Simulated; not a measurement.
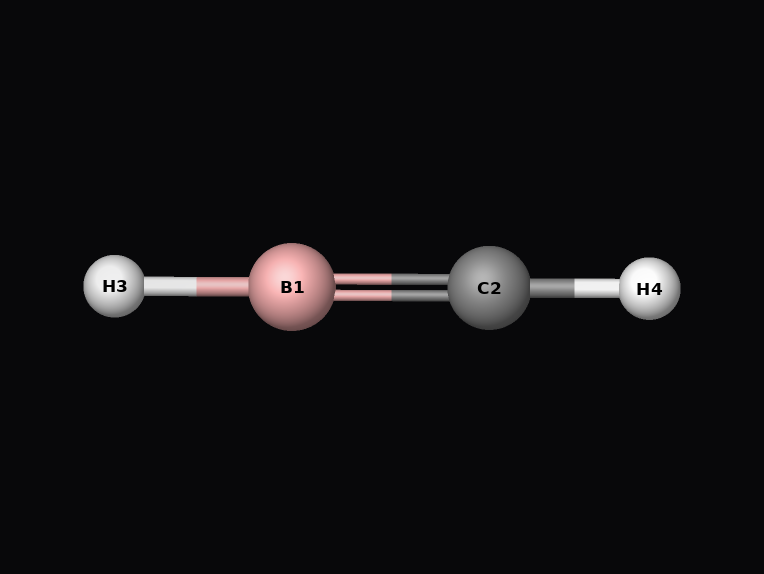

The atoms are numbered. Charge −1, singlet. The computed structure is the end point of a PBE0-D4/def2-TZVPD optimisation. No frequency run is at hand to confirm it as a minimum.

Question: What is the geometry at B1?

Answer: B1 has 2 neighbours (C2 at 1.32, H3 at 1.19 Å); the arrangement is linear.

Question: What is the geometry at C2?

Answer: C2 has 2 neighbours (B1 at 1.32, H4 at 1.07 Å); the arrangement is linear.

A run of the PBE0-D4/def2-TZVPD relaxation behind this (4 atoms in its input) needed 4.5 s of wall time on 2 threads of Intel Xeon Platinum 8375C. The host was shared with other jobs. The program was a development build.
